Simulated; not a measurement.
CLiOSi (charge −1)

Input

```
crystal:
  periodic: [false, false, false]
  atoms:
    - {symbol: C, position_ang: [-0.427538, -0.938347, -0.647732]}
    - {symbol: Li, position_ang: [-1.534349, 0.542322, -0.361734]}
    - {symbol: O, position_ang: [2.199532, -0.220445, 1.108532]}
    - {symbol: Si, position_ang: [0.876304, -0.419041, 0.317465]}
basis:
  gaussian:
    orbitals: def2-TZVPD
total_charge: -1
magnetization:
  spin_polarized: false
  initial_magnetization: 0
hamiltonian:
  xc: {name: PBE0}
output:
  forces: true
  orbitals: {seedname: orbitals}
```

Command:

```sh
dft run input.yaml --threads 2 --pin off --max-ram 4350MiB --events-out events.jsonl --progress --plain --runs-dir runs
```

Geometry: PBE0-D4/def2-TZVPD.

Theory: isolated molecule in a Gaussian basis; Kohn-Sham density functional theory, functional PBE0.

**What will maps of the electron density and electron localisation function show?**

Si–O (1.55 Å): ρ is about 1.4 e/Å³ halfway; the ELF peaks at about 0.80 between the atoms: a polar covalent bond.
C–Si (1.70 Å): ρ at the midpoint is about 1 e/Å³; the ELF peaks at about 0.75 between the atoms: a covalent bond.
C–Li (1.87 Å): the density is about 0.48 e/Å³ at the midpoint; the ELF peaks at about 0.85 in the valence shell of C, 0.7 Å from its nucleus, and is about 0.70 at the midpoint.
Li–Si (2.68 Å): ρ is about 0.35 e/Å³ halfway; the ELF peaks at about 0.75 in the valence shell of Si, 1.1 Å from its nucleus, and is about 0.70 at the midpoint.

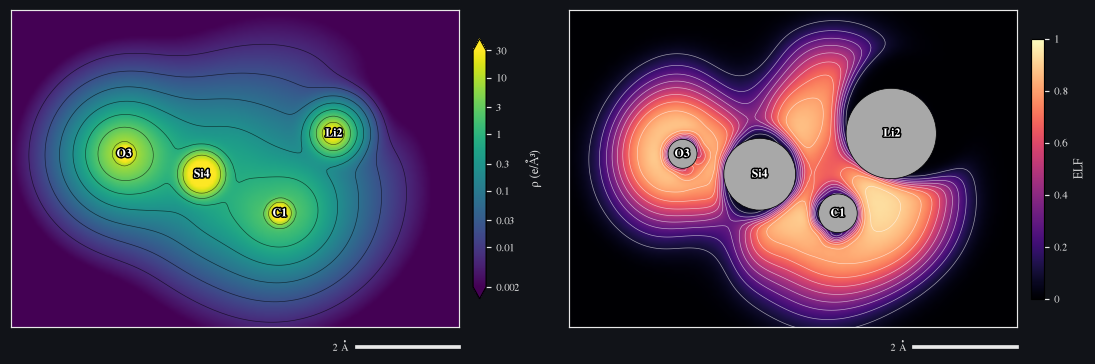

Computed electron density and electron localisation function on the molecular plane, in this order. Grey discs cover the atomic cores in the ELF map. 

The run behind this (4 atoms in its input) took 1.9 s on 2 threads of Arm Neoverse V2. The host was shared with other jobs. The program was a development build.
